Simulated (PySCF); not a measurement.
# Two runs on CH5ClSi

System: CH5ClSi, SMILES [SiH3]CCl.
Method of the first run: TDDFT PBE0/def2-SVP, vertical, gas phase, core orbitals frozen in the response (PySCF 2.14.0).

The geometry comes from this level: PBE0-D3(BJ)/def2-SVP. Text and figures count atoms from 1; the logs count them from 0 in places.

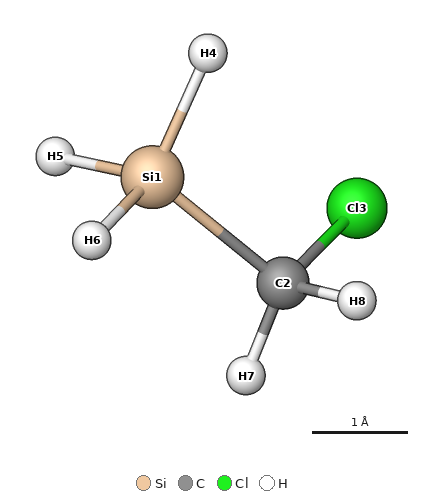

Figure 1. The structure as given in the input (ball-and-stick view, seen at a tilt; atoms are numbered from 1 in the order of the input).

### The input, the first run
```
{"job": {"kind": "uv", "xc": "PBE0", "basis": "def2-SVP"}, "charge": 0, "multiplicity": 1}
Si    -0.026184     0.736456     0.379981
C      1.860404     0.579860     0.382917
Cl     2.585997     2.067936     1.067586
H     -0.508362     0.924846     1.778183
H     -0.423998     1.902975    -0.458979
H     -0.620189    -0.513890    -0.188044
H      2.259223     0.446384    -0.633260
H      2.196336    -0.271051     0.993283
```

The first line tells a small driver script what to run in PySCF; the rest is the geometry in Å.

Launched with:
```bash
OMP_NUM_THREADS=1 python <driver script> task.json out
```

Hardware: 1 CPU thread, shared host.

### Output (the first run)
```
coarse grid: 7440 points
cycle   1  E = -790.1057652987  dE = -7.046e-02  |g| = 1.782e-01  |ddm| = 2.529e+00
cycle   2  E = -790.1105121562  dE = -4.747e-03  |g| = 1.340e-01  |ddm| = 4.868e-01
cycle   3  E = -790.1154181764  dE = -4.906e-03  |g| = 3.142e-02  |ddm| = 2.325e-01
cycle   4  E = -790.1156388504  dE = -2.207e-04  |g| = 1.355e-02  |ddm| = 3.816e-02
cycle   5  E = -790.1156869510  dE = -4.810e-05  |g| = 1.503e-03  |ddm| = 1.315e-02
cycle   6  E = -790.1156875833  dE = -6.323e-07  |g| = 3.030e-04  |ddm| = 2.034e-03
final grid: 61744 points
cycle   7  E = -790.2022507055  dE = -6.353e-06  |g| = 3.941e-03  |ddm| = 1.248e-02
cycle   8  E = -790.2022484331  dE =  2.272e-06  |g| = 4.924e-03  |ddm| = 7.965e-03
cycle   9  E = -790.2022547795  dE = -6.346e-06  |g| = 5.188e-04  |ddm| = 4.424e-03
cycle  10  E = -790.2022548537  dE = -7.421e-08  |g| = 3.229e-05  |ddm| = 7.560e-04
cycle  11  E = -790.2022548540  dE = -3.072e-10  |g| = 1.166e-05  |ddm| = 5.873e-05
converged SCF energy = -790.2022548540

Static polarisability (au): isotropic 44.443, principal 38.457 41.173 53.699

Singlet excitations
state   eV       nm        f      main configurations
  1   6.9734    177.8   0.02061   H->L 0.91
  2   7.3041    169.7   0.00015   H-1->L 0.91
  3   7.9114    156.7   0.01582   H->L+1 0.92
  4   8.3280    148.9   0.00056   H-1->L+1 0.91
  5   8.5066    145.8   0.00003   H->L+2 0.94
  6   8.8896    139.5   0.01358   H->L+3 0.70, H-3->L 0.23
  7   8.9174    139.0   0.01878   H-2->L 0.89
  8   8.9212    139.0   0.00044   H-3->L 0.71, H->L+3 0.24
  9   9.0694    136.7   0.00889   H-1->L+2 0.99
 10   9.3448    132.7   0.00101   H-1->L+3 0.95

Triplet excitations (Tamm-Dancoff, eV): 6.1638 6.5418 7.4894 8.1493
```

For the second run the input was changed thus:
```diff
-"basis": "def2-SVP"
+"basis": "6-31G*"
```

What does this change do to the results?

The total energy of the second run is 142.0 kcal/mol lower, which measures the change of settings and not a stability. The HOMO goes from −8.00 to −8.08 eV. The LUMO goes from 0.50 to 0.32 eV. The dipole moment goes from 1.60 to 1.85 D. The lowest excitation goes from 6.97 to 6.85 eV. The strongest computed line goes from 6.97 to 8.00 eV (the strongest in each run, whichever transition that is). The number of SCF iterations is the same. The basis functions go from 75 to 60.

### Output (the second run)
```
coarse grid: 7440 points
cycle   1  E = -790.4529262979  dE = -4.596e-02  |g| = 1.784e-01  |ddm| = 2.356e+00
cycle   2  E = -790.4579445876  dE = -5.018e-03  |g| = 1.349e-01  |ddm| = 5.029e-01
cycle   3  E = -790.4637097639  dE = -5.765e-03  |g| = 2.355e-02  |ddm| = 2.340e-01
cycle   4  E = -790.4638287368  dE = -1.190e-04  |g| = 1.232e-02  |ddm| = 3.277e-02
cycle   5  E = -790.4638674421  dE = -3.871e-05  |g| = 2.192e-03  |ddm| = 1.153e-02
cycle   6  E = -790.4638687503  dE = -1.308e-06  |g| = 2.525e-04  |ddm| = 2.596e-03
final grid: 61744 points
cycle   7  E = -790.4285488787  dE = -4.672e-06  |g| = 4.357e-03  |ddm| = 1.024e-02
cycle   8  E = -790.4285459045  dE =  2.974e-06  |g| = 5.560e-03  |ddm| = 8.605e-03
cycle   9  E = -790.4285540204  dE = -8.116e-06  |g| = 4.494e-04  |ddm| = 4.839e-03
cycle  10  E = -790.4285540837  dE = -6.325e-08  |g| = 4.455e-05  |ddm| = 7.075e-04
cycle  11  E = -790.4285540842  dE = -5.209e-10  |g| = 1.356e-05  |ddm| = 6.178e-05
converged SCF energy = -790.4285540842

Static polarisability (au): isotropic 41.911, principal 35.514 38.243 51.977

Singlet excitations
state   eV       nm        f      main configurations
  1   6.8544    180.9   0.02487   H->L 0.93
  2   7.2159    171.8   0.00000   H-1->L 0.93
  3   8.0011    155.0   0.02507   H->L+1 0.93
  4   8.4393    146.9   0.00005   H-1->L+1 0.93
  5   8.7184    142.2   0.00381   H->L+2 0.54, H-2->L 0.42
  6   8.8198    140.6   0.00564   H-3->L 0.95
  7   8.8515    140.1   0.00397   H-2->L 0.53, H->L+2 0.44
  8   9.1698    135.2   0.02158   H->L+3 0.95
  9   9.3646    132.4   0.00886   H-1->L+2 0.92
 10   9.4741    130.9   0.02351   H-4->L 0.69, H-3->L+1 0.18

Triplet excitations (Tamm-Dancoff, eV): 6.0346 6.4392 7.5280 8.2528
```

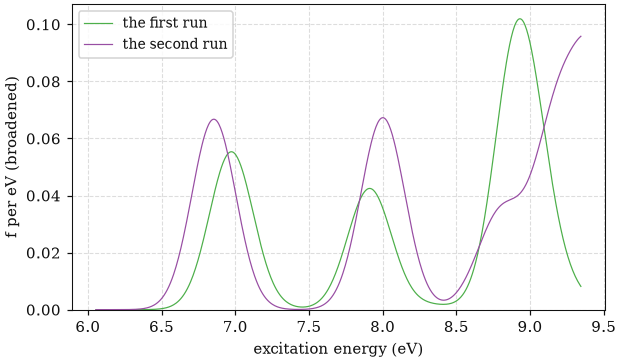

Figure 2. Absorption of the two runs from their computed states, each broadened by a Gaussian of 0.35 eV full width; the range ends where the shorter list of states ends.

### The two runs side by side

| quantity | the first run | the second run |
| --- | --- | --- |
| outcome | converged | converged |
| total energy (hartree) | −790.202255 | −790.428554 |
| HOMO (eV) | −8.00 | −8.08 |
| LUMO (eV) | 0.50 | 0.32 |
| dipole moment (D) | 1.60 | 1.85 |
| lowest excitation (eV) | 6.97 | 6.85 |
| SCF iterations | 11 | 11 |
| strongest computed line (eV) | 6.97 | 8.00 |
| basis functions | 75 | 60 |
| wall time (shared host) | 3.5 s | 2.9 s |

Hardware used for the timed runs behind this: one thread of Arm Neoverse V2. The machines were shared with other jobs.
